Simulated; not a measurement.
# A ladder of settings on Σ13 (510)[001] symmetric tilt boundary in BaF2 (156 atoms), part 2 of 3

One fixed geometry of Σ13 (510)[001] symmetric tilt boundary in BaF2 (156 atoms) is solved on a ladder of settings. A setting counts as converged where the r.m.s. difference of forces stays under 1 % of the r.m.s. force.

Kohn-Sham DFT, PBE, PAW (set soft_2), plane waves.

The cell: 52 Ba and 104 F. The host structure and its lattice constant were typed by rule, without a check against the phase diagram. The levels lack spin–orbit coupling.

So far. Step 3 (Dispersion D3(BJ)): Forces differ from the reference by 4.9 meV/Å r.m.s., 0.71 % of their size; the pressure by -0.90 GPa. Step 4 (Cutoff 350 eV): Forces differ from the reference by 1.7 meV/Å r.m.s., 0.24 % of their size, well within a tolerance of 1 %; the energy by +75 meV/atom and the pressure by -0.024 GPa.

## 5. Γ point alone

Dropping to Γ tests how far the cell itself samples the zone.

input.yaml

```yaml
crystal:
  lattice:
    - [6.2, 0.0, 0.0]
    - [0.0, 15.80696, 0.0]
    - [0.0, 0.0, 35.05392]
  atoms:
    [... the 156 atom lines of step 2 ...]
kpoints:
  mp_grid: { grid: [1, 1, 1] }
hamiltonian:
  xc: pbe
scf:
  occupations: { method: gaussian, width: 0.025 }
output:
  forces: true
  stress: true
  populations: true
  dos:
    method: { smearing: { sigma: 0.15 } }
    de: 0.1
    projected:
      site_lists:
        Ba: [Ba]
        F: [F]
        lower_grain: [0, 1, 2, 3, 4, 5, 6, 7, 8, 9, 10, 11, 12, 13, 14, 15, 16, 17, 18, 19, 20, 21, 22, 23, 24, 25, 26, 27, 28, 29, 30, 31, 32, 33, 34, 35, 36, 37, 38, 39, 40, 41, 42, 43, 44, 45, 46, 47, 48, 49, 50, 51, 52, 53, 54, 55, 56, 57, 58, 59, 60, 61, 62, 63, 64, 65, 66, 67, 68, 69, 70, 71, 72, 73, 74, 75, 76, 77]
        upper_grain: [78, 79, 80, 81, 82, 83, 84, 85, 86, 87, 88, 89, 90, 91, 92, 93, 94, 95, 96, 97, 98, 99, 100, 101, 102, 103, 104, 105, 106, 107, 108, 109, 110, 111, 112, 113, 114, 115, 116, 117, 118, 119, 120, 121, 122, 123, 124, 125, 126, 127, 128, 129, 130, 131, 132, 133, 134, 135, 136, 137, 138, 139, 140, 141, 142, 143, 144, 145, 146, 147, 148, 149, 150, 151, 152, 153, 154, 155]
  eigenvalues: true
```

Run with:

```bash
dft run input.yaml --threads 4 --pin off --max-ram 15872MiB --backend cpu --events-out ev --progress --plain --runs-dir out
```

Numbers of over 12 decimals in the logs are rounded to 6 here.

The program printed:

```text
Engine: dft, x86_64-unknown-linux-gnu
Pseudopotentials: kind: paw
Pseudopotential: Ba, paw, valence charge 10, recommended cutoff 420 eV (normal), Ba.paw
Pseudopotential: F, paw, valence charge 7, recommended cutoff 420 eV (normal), F.paw
[... 5 lines on functional and potentials left out ...]
Crystal: 156 atoms, lattice volume = 3435.395 Å³
Basis set: ecut = 420 eV, 67265 PW (Γ), exchange–correlation on 90×216×480 points (8 copies of the dense FFT grid, shifted against one another)
Bands: 780, of which v1, the nominal top of the filled ones, is band 624 counted from 1 (623 counted from 0)
Symmetry: 1 space group operations
Space group: P1 (ITA 1), of the structure as read, at distance tolerance 1.5e-4 Å
k-points: 1
[... 5 lines on functional and potentials left out ...]
Initial density: superposition of atomic densities (neutral atoms: chi_scale 0, normalization atom), corrected by the library's trained network
Initial wavefunctions: pseudopotential atomic-orbital guess
Functional: x = pbe(κ = 0.804, μ = 0.219515), c = pbe(β = 0.066725)
SCF iter   1: F=—  HF=-393726.240529 eV  |F-HF|=—  |Δ(HF+E_count)|=         —  Δρ=2.81e-2  dr2=3.60e1  ethr=1.77e-3  ⟨swp⟩=7.0  Hψ=3581  notcnv=0  defer=105
preconditioner: auto → Resta (q_TF=auto, 2.305 Å⁻¹)  ε∞=3.4  [insulator: Δε(μ)=0.187 eV  Ē_g=13.558 eV  σ=0.025 eV  W_gap=1.00  n_scr=726 (ndim 8)  ℏωp=21.1 eV  f_vac=0.168  D(μ)=0.00/eV (n_scr^D=0)  ε∞_Penn≈3.4]
SCF iter   2: F=—  HF=-393736.842911 eV  |F-HF|=—  |Δ(HF+E_count)|=    1.06e1  Δρ=4.51e-2  dr2=6.68e1  ethr=1.77e-3  ⟨swp⟩=3.0  Hψ=1541  notcnv=0  defer=146
SCF iter   3: F=—  HF=-393731.929629 eV  |F-HF|=—  |Δ(HF+E_count)|=    4.91e0  Δρ=2.35e-2  dr2=3.34e1  ethr=1.77e-3  ⟨swp⟩=2.0  Hψ=1405  notcnv=0  defer=143
SCF iter   4: F=—  HF=-393728.242226 eV  |F-HF|=—  |Δ(HF+E_count)|=    3.69e0  Δρ=1.66e-2  dr2=2.19e1  ethr=1.77e-3  ⟨swp⟩=2.0  Hψ=1387  notcnv=0  defer=133
SCF iter   5: F=—  HF=-393727.073480 eV  |F-HF|=—  |Δ(HF+E_count)|=    1.17e0  Δρ=3.11e-2  dr2=7.32e1  ethr=1.75e-3  ⟨swp⟩=2.0  Hψ=669  notcnv=0  defer=134  recentre
SCF iter   6: F=—  HF=-393727.003829 eV  |F-HF|=—  |Δ(HF+E_count)|=   6.97e-2  Δρ=3.03e-2  dr2=7.68e1  ethr=1.75e-3  ⟨swp⟩=2.0  Hψ=906  notcnv=0  defer=136
SCF iter   7: F=—  HF=-393725.906934 eV  |F-HF|=—  |Δ(HF+E_count)|=    1.10e0  Δρ=2.23e-2  dr2=3.47e1  ethr=1.75e-3  ⟨swp⟩=1.0  Hψ=634  notcnv=0  defer=136
SCF iter   8: F=—  HF=-393725.788754 eV  |F-HF|=—  |Δ(HF+E_count)|=   1.18e-1  Δρ=1.14e-2  dr2=1.58e1  ethr=1.75e-3  ⟨swp⟩=1.0  Hψ=897  notcnv=0  defer=125
SCF iter   9: F=—  HF=-393726.309027 eV  |F-HF|=—  |Δ(HF+E_count)|=   5.20e-1  Δρ=2.82e-2  dr2=3.68e1  ethr=1.27e-3  ⟨swp⟩=2.0  Hψ=636  notcnv=0  defer=138  recentre
SCF iter  10: F=—  HF=-393725.909612 eV  |F-HF|=—  |Δ(HF+E_count)|=   3.99e-1  Δρ=1.20e-2  dr2=1.62e1  ethr=1.27e-3  ⟨swp⟩=1.0  Hψ=897  notcnv=0  defer=144
[...]
SCF iter  66: F=—  HF=-393725.114132 eV  |F-HF|=—  |Δ(HF+E_count)|=   2.31e-3  Δρ=2.80e-4  dr2=7.39e-3  ethr=5.96e-9  ⟨swp⟩=2.0  Hψ=1109  notcnv=0  defer=146
SCF iter  67: F=—  HF=-393725.114209 eV  |F-HF|=—  |Δ(HF+E_count)|=   7.66e-5  Δρ=8.78e-4  dr2=4.36e-2  ethr=5.96e-9  ⟨swp⟩=2.0  Hψ=668  notcnv=0  defer=146  recentre
SCF iter  68: F=—  HF=-393725.114125 eV  |F-HF|=—  |Δ(HF+E_count)|=   8.37e-5  Δρ=1.41e-4  dr2=1.03e-3  ethr=5.96e-9  ⟨swp⟩=2.0  Hψ=1105  notcnv=0  defer=146
SCF iter  69: F=—  HF=-393725.114123 eV  |F-HF|=—  |Δ(HF+E_count)|=   2.18e-6  Δρ=3.87e-5  dr2=7.20e-5  ethr=5.96e-9  ⟨swp⟩=1.0  Hψ=634  notcnv=0  defer=146
SCF iter  70: F=—  HF=-393725.114123 eV  |F-HF|=—  |Δ(HF+E_count)|=   2.14e-7  Δρ=2.39e-5  dr2=2.46e-5  ethr=5.77e-9  ⟨swp⟩=1.0  Hψ=634  notcnv=0  defer=146
SCF iter  71: F=—  HF=-393725.114123 eV  |F-HF|=—  |Δ(HF+E_count)|=   1.93e-7  Δρ=3.92e-5  dr2=1.31e-4  ethr=1.97e-9  ⟨swp⟩=19.0  Hψ=4647  notcnv=0
Mixer restart at iter 71: flushing history
iteration 71: the SCF's residuals had fallen too slowly under its mixing. It goes on by minimising its free energy, and can end on another state than longer mixing would; under `scf.algorithm: density_mixing` no SCF does so, but by `scf.convergence.dm_fallback`
SCF iter  72: F=—  HF=-393725.114127 eV  |F-HF|=—  |Δ(HF+E_count)|=   4.45e-6  Δρ=1.07e-4  dr2=1.12e-3  ethr=1.97e-9  ⟨swp⟩=6.0  Hψ=3614  notcnv=0
SCF iter  73: F=—  HF=-393725.114125 eV  |F-HF|=—  |Δ(HF+E_count)|=   2.65e-6  Δρ=2.43e-5  dr2=1.37e-4  ethr=1.97e-9  ⟨swp⟩=1.0  Hψ=1594  notcnv=0
SCF iter  74: F=—  HF=-393725.114124 eV  |F-HF|=—  |Δ(HF+E_count)|=   5.90e-7  Δρ=2.65e-6  dr2=6.36e-7  ethr=1.97e-9  ⟨swp⟩=2.0  Hψ=1824  notcnv=0
```

It took 7.5 min on 4 threads of Intel Xeon Platinum 8488C (Sapphire Rapids), shared host; peak memory 7.1 GiB.

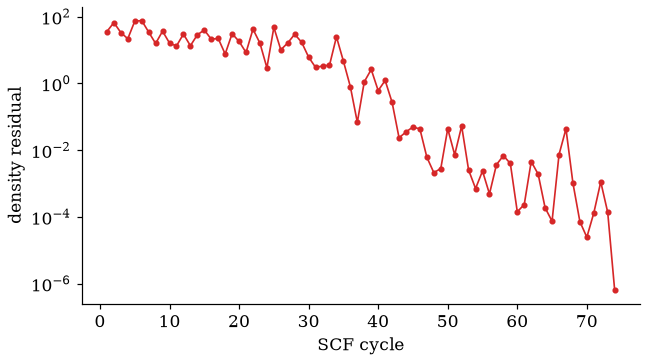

Residual by cycle in this run.

The run was cut off at its time limit.

After 74 cycles the residual stands at 6.4e-7.

## 6. Cutoff 300 eV

A lower cutoff means fewer plane waves; the question is what that does to the forces. It goes from 420 to 300 eV.

input.yaml: that of step 5 with these lines changed.

```diff
@@ -8,3 +8,3 @@
 kpoints:
-  mp_grid: { grid: [1, 1, 1] }
+  mp_grid: { grid: [2, 1, 1] }
 hamiltonian:
@@ -18,3 +18,3 @@
   dos:
-    method: { smearing: { sigma: 0.15 } }
+    method: { smearing: { sigma: 0.08 } }
     de: 0.1
@@ -27 +27,3 @@
   eigenvalues: true
+basis:
+  ecutwfc: "300 eV"
```

The program printed:

```text
[...]
Crystal: 156 atoms, lattice volume = 3435.395 Å³
Basis set: ecut = 300 eV, 40547 PW (Γ), exchange–correlation on 72×180×400 points (8 copies of the dense FFT grid, shifted against one another)
Bands: 780, of which v1, the nominal top of the filled ones, is band 624 counted from 1 (623 counted from 0)
Symmetry: 1 space group operations
[...]
k-points: 2
[...]
SCF iter   1: F=—  HF=-393660.332070 eV  |F-HF|=—  |Δ(HF+E_count)|=         —  Δρ=2.51e-2  dr2=1.11e1  ethr=1.77e-3  ⟨swp⟩=6.0  Hψ=6634  notcnv=0  defer=250
[...]
SCF iter  46: F=-393658.819614 eV  HF=-393658.819614 eV  |F-HF|=6.83e-8  |Δ(HF+E_count)|=   1.17e-8  Δρ=1.50e-6  dr2=9.64e-8  ethr=8.01e-12  ⟨swp⟩=23.5  Hψ=8966  notcnv=0
SCF 1 converged in 46 iterations: F = -393658.819614 eV  dr2 = 9.64e-8
[...]
SCF converged after 46 iterations
Free energy (F): -393658.819614 eV
[...]
Internal energy: -393658.793853 eV  (E = F + TS)
E sigma→0 (E₀):  -393658.806733 eV
Entropy (-TS):   -0.025761 eV (-0.165 meV/atom)
Fermi energy:    4.867852 eV
[...]
--- Forces (eV/Å), atoms counted from 1 ---
  atom   1  Ba    -0.31924771    -0.16301961     0.67425206
  atom   2  F      0.07659404    -0.01069138    -0.50393061
  atom   3  F     -0.21955332    -0.82785316    -1.05244899
  atom   4  Ba    -0.04125828     0.65130359     1.92294889
  atom   5  F      0.28636331    -0.81707786    -0.95943010
  atom   6  F      0.36468249     0.83620273    -0.07800759
  atom   7  Ba    -0.15660532    -1.32786780     0.91486121
  atom   8  F     -0.41241082     0.50734397     0.07917942
  atom   9  F      0.38414924     0.28084051    -0.99193663
  atom  10  Ba    -0.06349564     0.31178895     1.00217673
  atom  11  F     -0.10977908    -0.04318669    -0.37268950
  atom  12  F      0.09189359    -0.09296927     0.20222549
  atom  13  Ba     0.01004388    -0.15729119     0.11360204
  atom  14  F     -0.06220073    -0.06797616     0.04082322
[...]
atom 155  F      0.10893447    -0.46346302    -0.15138896
  atom 156  F     -0.07188319    -0.11004460     0.22818485
  max |Σ_I F_I| component: 1.09e-3 eV/Å
--- Stress (GPa, compression-positive) ---
        0.346868       0.010765       0.010261
        0.010765      -0.380301       0.007507
        0.010261       0.007507      -1.411481
  P = ⅓ Tr σ = -0.4816 GPa (-4.816 kbar)
--- Band table (eV) ---
[...]
--- Löwdin populations: 156 sites ---
  site symbol       q [e]
     0     Ba      8.1989
     1      F      7.8015
     2      F      7.6511
[...]
155      F      7.8019
  spilling = 0.008949 (of n_electrons = 1248.000000)
```

Elapsed: 4.6 min, on 4 threads; peak memory 8.5 GiB.

Forces differ from the reference by 12 meV/Å r.m.s., 1.8 % of their size, over a tolerance of 1 %; the energy by +434 meV/atom and the pressure by -0.30 GPa. The setting is coarser than the default on purpose.

## 7. Functional LDA

LDA has no gradient correction and tends to overbind.

This step: Kohn-Sham DFT, LDA, PAW (set soft_2), plane waves.

input.yaml: that of step 6 with these lines changed.

```diff
@@ -10,3 +10,3 @@
 hamiltonian:
-  xc: pbe
+  xc: lda
 scf:
@@ -27,3 +27 @@
   eigenvalues: true
-basis:
-  ecutwfc: "300 eV"
```

The program printed:

```text
[...]
Crystal: 156 atoms, lattice volume = 3435.395 Å³
Basis set: ecut = 420 eV, 67265 PW (Γ)
Bands: 780, of which v1, the nominal top of the filled ones, is band 624 counted from 1 (623 counted from 0)
Symmetry: 1 space group operations
[...]
k-points: 2
[...]
SCF iter   1: F=—  HF=-383369.004895 eV  |F-HF|=—  |Δ(HF+E_count)|=         —  Δρ=1.93e-2  dr2=1.31e1  ethr=1.77e-3  ⟨swp⟩=7.0  Hψ=7161  notcnv=0  defer=206
[...]
SCF iter  35: F=—  HF=-383366.588324 eV  |F-HF|=—  |Δ(HF+E_count)|=   6.64e-9  Δρ=2.16e-6  dr2=1.66e-7  ethr=3.12e-11  ⟨swp⟩=1.0  Hψ=1262  notcnv=0  defer=298
SCF iter  36: F=-383366.588324 eV  HF=-383366.588324 eV  |F-HF|=7.64e-8  |Δ(HF+E_count)|=  4.66e-10  Δρ=1.63e-6  dr2=8.84e-8  ethr=8.01e-12  ⟨swp⟩=20.5  Hψ=9623  notcnv=0
SCF 1 converged in 36 iterations: F = -383366.588324 eV  dr2 = 8.84e-8
[...]
SCF converged after 36 iterations
Free energy (F): -383366.588324 eV
[...]
Internal energy: -383366.563529 eV  (E = F + TS)
E sigma→0 (E₀):  -383366.575927 eV
Entropy (-TS):   -0.024795 eV (-0.159 meV/atom)
Fermi energy:    4.466183 eV
[...]
Σ components = -383366.588324   (vs F -383366.588324, Δ=0.00e0)
--- Forces (eV/Å), atoms counted from 1 ---
  atom   1  Ba    -0.24914130    -0.14865771     0.63601622
  atom   2  F      0.08062028    -0.00386395    -0.49943649
  atom   3  F     -0.23655588    -0.85619031    -1.29234115
  atom   4  Ba    -0.00483028     0.64254162     1.88455499
[...]
atom 156  F     -0.05348024    -0.08465030     0.22541114
  max |Σ_I F_I| component: 3.97e-4 eV/Å
--- Stress (GPa, compression-positive) ---
       -4.323884       0.003249       0.007335
        0.003249      -4.990925       0.003332
        0.007335       0.003332      -5.967794
  P = ⅓ Tr σ = -5.0942 GPa (-50.942 kbar)
--- Band table (eV) ---
[...]
--- Löwdin populations: 156 sites ---
  site symbol       q [e]
     0     Ba      8.2155
     1      F      7.7725
     2      F      7.6282
[...]
155      F      7.7730
  spilling = 0.010608 (of n_electrons = 1248.000000)
```

It took 5.6 min on 4 threads; peak memory 12 GiB; 22 min of CPU time.

Forces differ from the reference by 91 meV/Å r.m.s., 13 % of their size; the pressure by -4.9 GPa.

## 8. Support functions medium

With localised support functions most steps grow linearly with size, though the diagonalisation grows faster unless the density matrix is cut; this run measures error and cost at this size. The level medium gives here a grid of 36×90×216 points and a radius of 4.08 Å. Besides, the program derives a nominal cutoff of 631 eV for this run, against the reference's 420.

This step: Kohn-Sham DFT, PBE, PAW (set soft_2), localised support functions (medium).

input.yaml, the sections that differ from step 7:

```yaml
hamiltonian:
  xc: pbe
scf:
  occupations: { method: gaussian, width: 0.025 }
  eigensolver: { kind: { support_functions: { accuracy: medium } } }
  mixing: { beta: 0.2 }
  max_iter: 150
output:
  forces: true
  stress: true
# crystal, kpoints: as in step 7
```

The program printed:

```text
Warning: scf.eigensolver.kind.support_functions: disabling space-group detection — the functions' gradient is summed over unrotated k-points, so no spatial operation reduces the k-mesh or symmetrises the density; time reversal is kept, so that k and −k are solved as one point where they differ and the mesh holds both, and exact exchange and, on two spinor components, a DFT+U term hold to it where the run has them: [...]
Warning: basis.ecutwfc = 631 eV, auto-derived: no grid that the accuracy of the support functions lays serves the files at the lower one that their records recommend; a deck with other species or settings can derive another value
settings of this run that can trade accuracy for cost: scf.eigensolver.kind.support_functions [...]
[...]
Crystal: 156 atoms, lattice volume = 3435.395 Å³
Basis set: ecut = 631 eV, 123699 PW (Γ), exchange–correlation on 108×270×576 points (8 copies of the dense FFT grid, shifted against one another)
Bands: 749, of which v1, the nominal top of the filled ones, is band 624 counted from 1 (623 counted from 0)
Symmetry: 1 space group operations
k-points: 2
[...]
Eigensolver: Support functions (medium, 36×90×216 points, laid for a spacing of at most 0.179762 Å, radius 4.076971 Å, up to 4.333070 Å in less dense regions, 1 species' potentials softened for the grid, 2 wholly corrected for its errors in the mean over positions, 2 with the egg-box correction, energy correction by stochastic trace)
[...]
SCF iter   1: F=—  HF=-393732.444861 eV  |F-HF|=—  |Δ(HF+E_count)|=         —  Δρ=7.29e-2  dr2=2.78e2  ethr=1.00e-1
[...]
SCF iter  60: F=—  HF=-393727.328725 eV  |F-HF|=—  |Δ(HF+E_count)|=   3.25e-4  Δρ=1.50e-5  dr2=9.48e-6  ethr=1.12e-9  κ⁻¹=9.8e-4(r=7)
SCF iter  61: F=-393727.329042 eV  HF=-393727.329042 eV  |F-HF|=7.89e-8  |Δ(HF+E_count)|=   3.17e-4  Δρ=8.81e-6  dr2=2.98e-6  ethr=7.60e-10
SCF 1 converged in 61 iterations: F = -393727.361828 eV  dr2 = 2.98e-6
[...]
SCF converged after 61 iterations
Stability not checked: this state was not tested for a lower state beside it, because the mixer in use, unlike msr1, does not test its closes by its own steps (another_mixer; see scf.mixing.algorithm and scf.lower_state_search)
Free energy (F): -393727.361828 eV
[...]
Internal energy: -393727.337027 eV  (E = F + TS)
E sigma→0 (E₀):  -393727.349427 eV
Entropy (-TS):   -0.024801 eV (-0.159 meV/atom)
Fermi energy:    4.901238 eV
[...]
Σ components = -393727.361828   (vs F -393727.361828, Δ=0.00e0)
--- Forces (eV/Å), atoms counted from 1 ---
  atom   1  Ba    -0.28610441    -0.15711694     0.66432557
  atom   2  F      0.07896761    -0.00793816    -0.50000504
  atom   3  F     -0.22905344    -0.82299857    -1.02944882
  atom   4  Ba    -0.02848662     0.65851538     1.92745662
[...]
atom 156  F     -0.06926630    -0.09787705     0.22541155
  max |Σ_I F_I| component: 2.07e-3 eV/Å
--- Stress (GPa, compression-positive) ---
        0.629619       0.009107       0.008788
        0.009107      -0.049800       0.008435
        0.008788       0.008435      -1.109632
  P = ⅓ Tr σ = -0.1766 GPa (-1.766 kbar)
--- Band table (eV) ---
[...]
guard bands above this table: 108 of the run's 749 bands (output.publish_guard_bands: true publishes all)
[...]
```

Run time: 15 min. Hardware: 4 threads; peak memory 6.9 GiB.

The program notes that the band table was not solved further than the SCF left it, the correction for the support functions is uncertain and it switched symmetry off.

Keys that differ from the reference: support_functions.accuracy = "medium", scf.max_iter = 150 and scf.mixing.beta = 0.2.

Forces differ from the reference by 0.31 meV/Å r.m.s., 0.044 % of their size, well within a tolerance of 1 %; the energy by -5.0 meV/atom. It took 15 min and 61 cycles; the reference's time can't be set against it, since the two runs asked for unlike analyses.

## 9. Support functions low

The level low is asked for. Here it resolves to the same grid and radius as in the run with support functions medium, so the basis is not new.

This step: Kohn-Sham DFT, PBE, PAW (set soft_2), localised support functions (low).

input.yaml, the sections that differ from step 8:

```yaml
scf:
  occupations: { method: gaussian, width: 0.025 }
  eigensolver: { kind: { support_functions: { accuracy: low } } }
  mixing: { beta: 0.2 }
  max_iter: 150
# crystal, kpoints, hamiltonian, output: as in step 8
```

The program printed:

```text
[...]
Crystal: 156 atoms, lattice volume = 3435.395 Å³
Basis set: ecut = 420 eV, 67265 PW (Γ), exchange–correlation on 90×240×540 points (8 copies of the dense FFT grid, shifted against one another)
Bands: 749, of which v1, the nominal top of the filled ones, is band 624 counted from 1 (623 counted from 0)
Symmetry: 1 space group operations
k-points: 2
[...]
Eigensolver: Support functions (low, 36×90×216 points, laid for a spacing of at most 0.181454 Å, radius 4.076971 Å, up to 4.333070 Å in less dense regions, 1 species' potentials softened for the grid, 2 wholly corrected for its errors in the mean over positions, 2 with the egg-box correction, energy correction by stochastic trace)
[...]
SCF iter   1: F=—  HF=-393732.407872 eV  |F-HF|=—  |Δ(HF+E_count)|=         —  Δρ=7.29e-2  dr2=2.78e2  ethr=1.00e-1
[...]
SCF iter  52: F=—  HF=-393727.325564 eV  |F-HF|=—  |Δ(HF+E_count)|=   4.31e-4  Δρ=3.83e-5  dr2=8.97e-5  ethr=1.59e-8  κ⁻¹=1.8e-3(r=7)
SCF iter  53: F=-393727.325957 eV  HF=-393727.325970 eV  |F-HF|=1.30e-5  |Δ(HF+E_count)|=   4.06e-4  Δρ=1.96e-5  dr2=3.12e-5  ethr=7.19e-9
SCF 1 converged in 53 iterations: F = -393727.361597 eV  dr2 = 3.12e-5
[...]
SCF converged after 53 iterations
[...]
Free energy (F): -393727.361597 eV
[...]
Internal energy: -393727.336793 eV  (E = F + TS)
E sigma→0 (E₀):  -393727.349195 eV
Entropy (-TS):   -0.024805 eV (-0.159 meV/atom)
Fermi energy:    4.902791 eV
[...]
Σ components = -393727.361597   (vs F -393727.361597, Δ=0.00e0)
--- Forces (eV/Å), atoms counted from 1 ---
  atom   1  Ba    -0.28614862    -0.15680294     0.66310692
  atom   2  F      0.07896051    -0.00803268    -0.49932186
  atom   3  F     -0.22912732    -0.82214225    -1.02911023
  atom   4  Ba    -0.02860837     0.65855308     1.92424230
[...]
atom 156  F     -0.06937155    -0.09784030     0.22516108
  max |Σ_I F_I| component: 4.04e-3 eV/Å
--- Stress (GPa, compression-positive) ---
        0.629314       0.009105       0.008786
        0.009105      -0.050051       0.008632
        0.008787       0.008632      -1.109990
  P = ⅓ Tr σ = -0.1769 GPa (-1.769 kbar)
--- Band table (eV) ---
[...]
```

It took 13 min on 4 threads; peak memory 6.5 GiB.

Keys that differ from the reference: support_functions.accuracy = "low", scf.max_iter = 150 and scf.mixing.beta = 0.2.

Forces differ from the reference by 0.57 meV/Å r.m.s., 0.082 % of their size, well within a tolerance of 1 %; the energy by -5.0 meV/atom. It took 13 min and 53 cycles; the reference's time can't be set against it, since the two runs asked for unlike analyses.

Runs without a result: Γ point alone (cut at the time limit).

(Part 2 of 3 ends here.)

[Logs are printed without paths, hosts, clocks, repeated set-up lines and the standing remarks that a program may print on its own settings, such as how far it seeks lower states.]

[Hosts, paths, dates, database ids (printed as entryN), source tags and the programs' standing remarks are cut or masked in the printed files.]
